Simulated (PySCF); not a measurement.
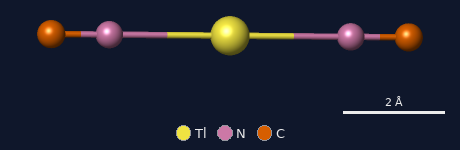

TlC2N2 (charge −1), before the relaxation. A ball-and-stick model, seen at a tilt.

Level of theory: RKS r2SCAN, Tl def2-SVP with ECP60, N def2-SVP, C def2-SVP; non-relativistic Hamiltonian with scalar-relativistic core potentials; density fitting (PySCF 2.14.0).

Input
```
mol = gto.M(atom='''
Tl     0.00000     0.00000     0.00000
N      0.00000     0.00000     2.45520
C      0.00000     0.00000     3.63520
N      0.00000     0.00000    -2.45520
C      0.00000     0.00000    -3.63520''',
    basis={'Tl': 'def2-SVP', 'N': 'def2-SVP', 'C': 'def2-SVP'},
    ecp={'Tl': 'def2-SVP'},
    charge=-1, spin=0)
mf = dft.RKS(mol, xc='R2SCAN')
mf.grids.atom_grid = (50, 194)  # f atoms: at least (60, 302), unpruned
mf = mf.density_fit()  # Tl def2-universal-JKFIT, N def2-universal-JKFIT, C def2-universal-JKFIT
mf.conv_tol = 1e-08; mf.max_cycle = 55
mf.kernel(dm0)
# quasi-Newton relaxation in Cartesian coordinates to a largest gradient under 0.00045 Eh/bohr, steps kept in the point group
```

Launched with:
```bash
OMP_NUM_THREADS=2 python run.py
```

> What does the optimiser find from here?

The largest moves after the best rigid fit, 0.19 Å, are those of C3 and C5. Largest moves by element: C 0.19 Å, N 0.19 Å. Tl stays in place. Near-neighbour distances that change, for instance: Tl1–N2 2.455 → 2.646 Å. Over 5 geometry steps the energy falls by 4.85 kcal/mol. Largest force component: 0.77 eV/Å at the start, 0.00012 eV/Å at the end.

Step by step:

```csv
step,"E − E(0), kcal/mol","largest force component, eV/Å"
0,0.00,0.7697
1,-3.65,0.5910
2,-4.71,0.4481
3,-4.81,0.4486
4,-4.85,0.0106
5,-4.85,0.0001
```

The structure at the end:

```xyz
5

Tl    0.0000    0.0000    0.0000
N     0.0000    0.0000    2.6456
C     0.0000    0.0000    3.8288
N     0.0000    0.0000   -2.6456
C     0.0000    0.0000   -3.8288
```

After the run, drawn alike:

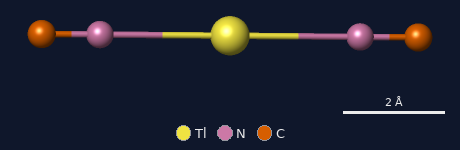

Limits of the set-up: the basis has no diffuse functions, which an anion needs.

Time and hardware: the PySCF run behind this (5 atoms in its input) took 13 s (wall time) on 2 threads of Arm Neoverse V1. The host was shared, so the time is rough.
